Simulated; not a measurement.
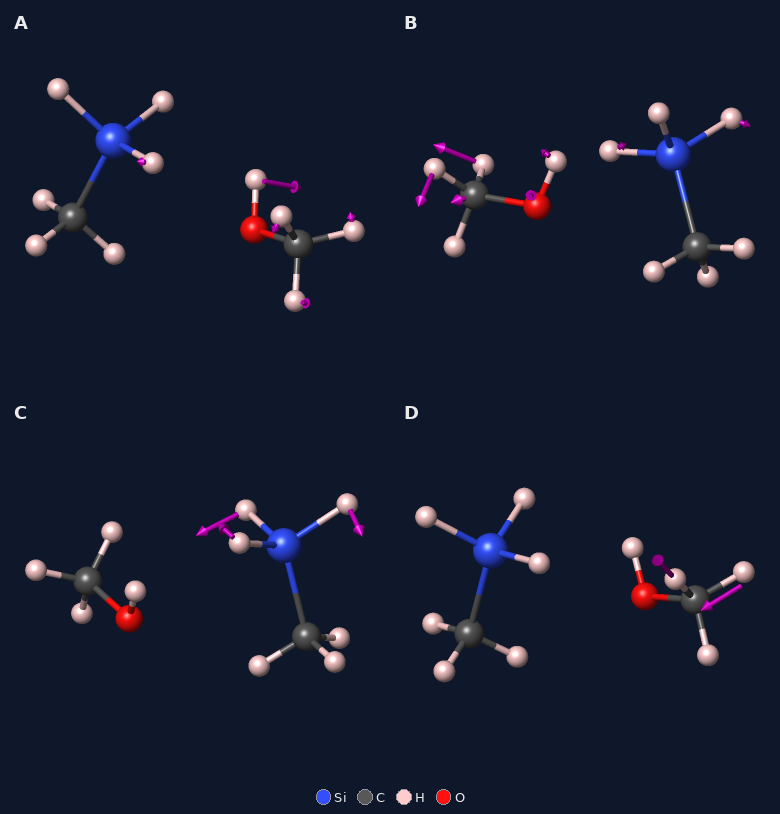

4 normal modes of one molecule or complex, as arrows. Harmonic vibrations computed with RKS PBE0-D4/def2-TZVP at a stationary point of the same level.

Match the panels to the wavenumbers 73 cm⁻¹, 341 cm⁻¹, 955 cm⁻¹, 3069 cm⁻¹.

A: 341 cm⁻¹
B: 73 cm⁻¹
C: 955 cm⁻¹, H–Si–H bending
D: 3069 cm⁻¹, out-of-phase stretching of 2 C–H bonds

Run time: the PBE0-D4/def2-TZVP vibrational analysis behind this (14 atoms in its input) took 90 s on 8 threads of Arm Neoverse V2. The host was shared, so the time is rough. The program was a development build.
